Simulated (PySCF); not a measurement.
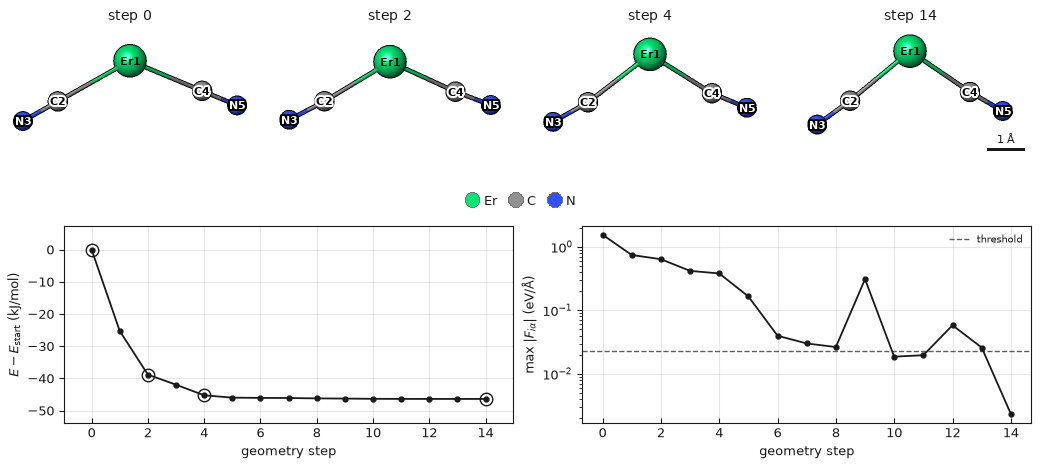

Frames of a relaxation of ErC2N2 (charge +1), marked on the history of the run. A ball-and-stick model, seen at a tilt.

These are results of RKS PBE0, Er lcecp-1-SVP with ECP57, C def2-SVP, N def2-SVP; non-relativistic Hamiltonian with scalar-relativistic core potentials; density fitting (PySCF 2.14.0), not measurements.

Input file:
```
mol = gto.M(atom='''
Er     0.00000     0.00000    -0.29687
C      2.20470    -0.00000     0.68983
N      3.27260    -0.00000     1.16773
C     -2.20470     0.00000     0.68983
N     -3.27260     0.00000     1.16773''',
    basis={'Er': 'lcecp-1-SVP', 'C': 'def2-SVP', 'N': 'def2-SVP'},
    ecp={'Er': 'lcecp-1-SVP'},
    charge=1, spin=0)
mf = dft.RKS(mol, xc='PBE0')
mf.grids.atom_grid = (50, 194)  # f atoms: at least (60, 302), unpruned
mf = mf.density_fit()  # Er AutoAux, C def2-universal-JKFIT, N def2-universal-JKFIT
mf.conv_tol = 1e-08; mf.max_cycle = 55
mf.kernel(dm0)
# quasi-Newton relaxation in Cartesian coordinates to a largest gradient under 0.00045 Eh/bohr, steps kept in the point group
```

Launched with:
```bash
OMP_NUM_THREADS=2 python run.py
```

Describe the path.

Over 14 geometry steps the energy falls by 46.4 kJ/mol. The largest force component goes from 1.6 to 0.0023 eV/Å. The forces were under the threshold at step 10 (counted from 0), but the run went on from there. The largest moves after the best rigid fit, 0.46 Å, are those of N3 and N5. By element the largest moves are N 0.46 Å, C 0.37 Å, Er 0.27 Å. Among the contacts that change: Er1–C2 2.415 → 2.225 Å. Among the angles between lasting bonds that change: C2–Er1–C4 131.8° → 110.9°, Er1–C2–N3 180.0° → 176.3°. Cost: 30 s on 2 threads of Arm Neoverse V2, with other jobs on the host, peak memory 0.71 GiB. From step 0 to 2: C atoms move most (0.20 Å), energy −38.8 kJ/mol. From step 2 to 4: Er1 moves most (0.20 Å), energy −6.42 kJ/mol. From step 4 to 14: N atoms move most (0.15 Å), energy −1.13 kJ/mol.
